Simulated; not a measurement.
## Electronic structure of C$_{2}$H$_{10}$InOP (SMILES [CH3][In-]([CH3])([OH])[PH3+]) in real space

Input

```
crystal:
  periodic: [false, false, false]
  atoms:
    - {symbol: C, position_ang: [-2.062457, 0.207046, 1.172269]}
    - {symbol: In, position_ang: [-0.178802, -0.510642, 0.436990]}
    - {symbol: C, position_ang: [1.744799, -0.891392, 1.327700]}
    - {symbol: O, position_ang: [-0.448712, -1.442868, -1.361323]}
    - {symbol: P, position_ang: [0.352342, 1.428594, -1.589883]}
    - {symbol: H, position_ang: [-2.445003, -0.451068, 1.954391]}
    - {symbol: H, position_ang: [-1.964790, 1.211252, 1.587763]}
    - {symbol: H, position_ang: [-2.779748, 0.226166, 0.350957]}
    - {symbol: H, position_ang: [2.073376, -0.037025, 1.921689]}
    - {symbol: H, position_ang: [1.690598, -1.762152, 1.984099]}
    - {symbol: H, position_ang: [2.486484, -1.087731, 0.551995]}
    - {symbol: H, position_ang: [0.267745, -2.037747, -1.590886]}
    - {symbol: H, position_ang: [0.652791, 2.803656, -1.766068]}
    - {symbol: H, position_ang: [1.329642, 0.925881, -2.472988]}
    - {symbol: H, position_ang: [-0.739763, 1.367131, -2.477403]}
basis:
  gaussian: {orbitals: def2-TZVPP}
hamiltonian: {xc: pbe0, dispersion: d4}
output: {orbitals: {seedname: orbitals}}
```

Launched as:

```sh
dft run in.yaml --threads 4 --pin off --events-out ev --progress --plain --max-ram 11315MiB
```

Geometry: PBE0-D4/def2-TZVP; core potentials replace the inner electrons of In.

Computed with RKS PBE0-D4/def2-TZVPP.

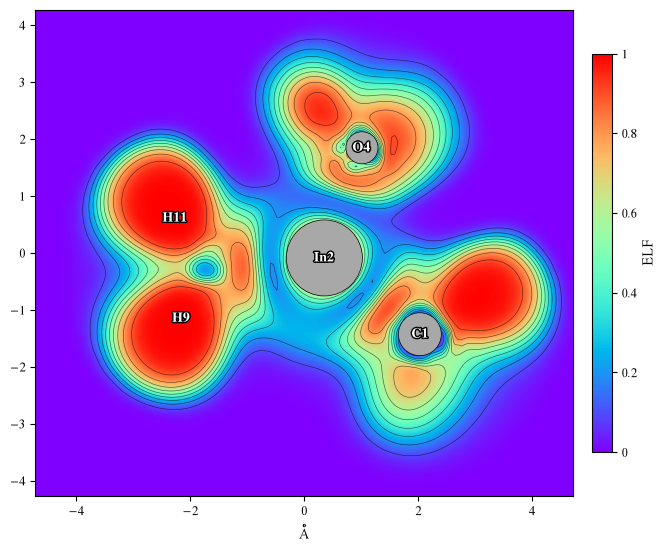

Figure 1. Electron localisation function on the plane of atoms C1, In2 and O4. Grey discs cover the atomic cores.

Question: Describe what can be read from this map.

Answer: The section cuts through C, In, O and H sites. In–O (2.04 Å): the ELF peaks at about 0.85 in the valence shell of O, 0.6 Å from its nucleus, and drops to about 0.15 between the two atoms. C–In (2.15 Å): the ELF peaks at about 0.90 in the valence shell of C, 0.7 Å from its nucleus, and drops to about 0.20 between the two atoms. The ELF also peaks beside O4, away from the bonds: lone-pair regions.

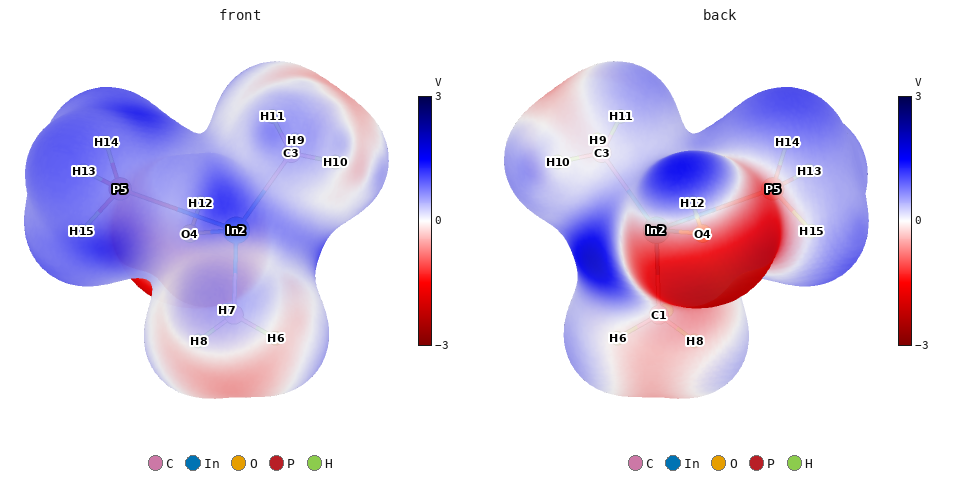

Figure 2. The electrostatic potential painted on the density surface at 0.002 e/bohr³, seen from the front and from behind; red is negative and blue positive.

Question: Where is the surface potential most negative and most positive?

Answer: The most negative region (about −2.2 V) lies over O4, the most positive (about +1.7 V) over In2. O4 is a likely acceptor of a hydrogen bond.

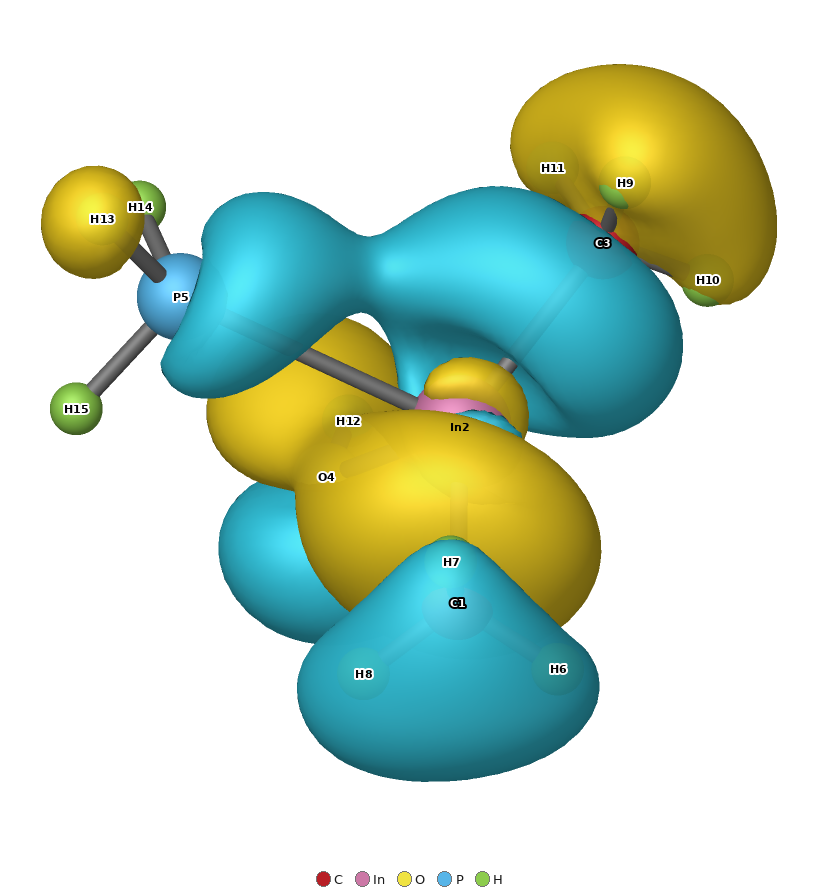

Figure 3. The HOMO at ±0.06 Å⁻³ᐟ² (yellow and cyan are the two phases), seen at a tilt.

Question: What is the character of this orbital?

Answer: It lies mainly on O4 (about 25 %), C3 (about 20 %), C1 (about 20 %) and In2 (about 15 %). Its energy is −7.03 eV.

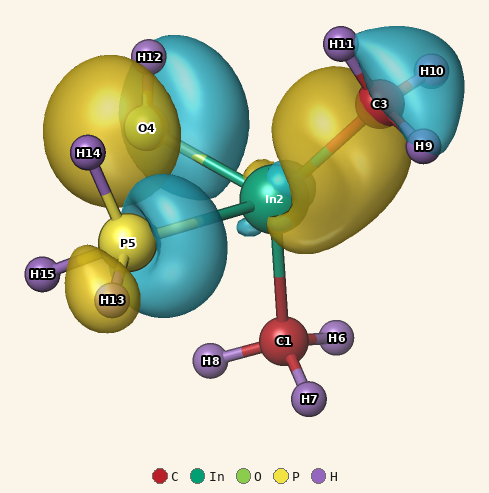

Figure 4. The HOMO−1 at ±0.1 Å⁻³ᐟ² (yellow and cyan are the two phases), seen at an oblique angle.

Question: Describe this orbital and give its energy.

Answer: By Hirshfeld shares it lies mainly on O4 (about 55 %), C3 (about 15 %), In2 (about 10 %) and P5 (about 10 %). Its energy is −7.29 eV.

Run time: the PBE0-D4/def2-TZVPP single point behind this (15 atoms in its input) took 6 s on 4 threads of Arm Neoverse V2. The host was shared, so the time is rough. The program was a development build.
